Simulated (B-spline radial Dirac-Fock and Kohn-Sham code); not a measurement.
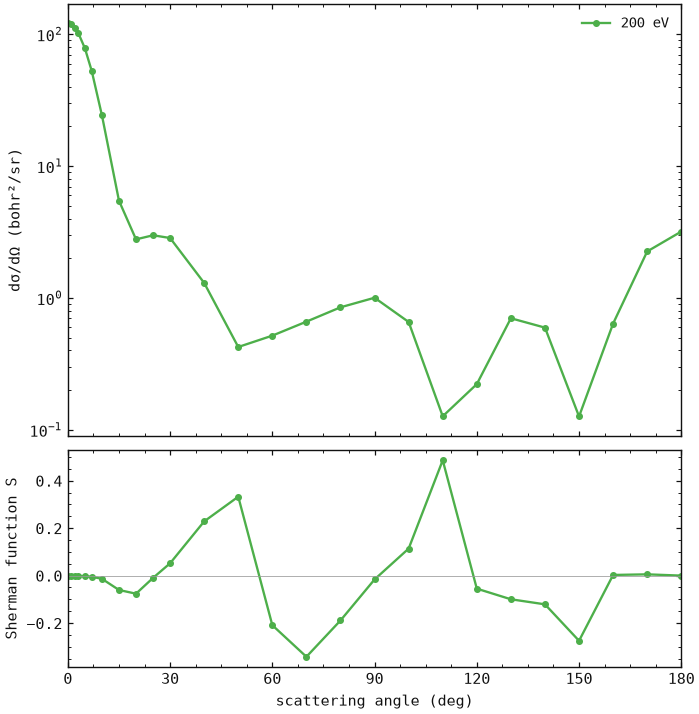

Differential cross section for elastic electron scattering and the Sherman function against angle at 200 eV, computed at the marked angles. It refers to neutral einsteinium. Computed with a B-spline radial code: Dirac partial waves in the static Dirac–Fock field with Furness–McCarthy exchange, no polarisation or absorption.

Q: What does this calculation give for the integrated and first transport cross sections at 200 eV, and for the share scattered backwards?

A: 17.0 and 7.82 bohr²; 20 % goes into the backward hemisphere.
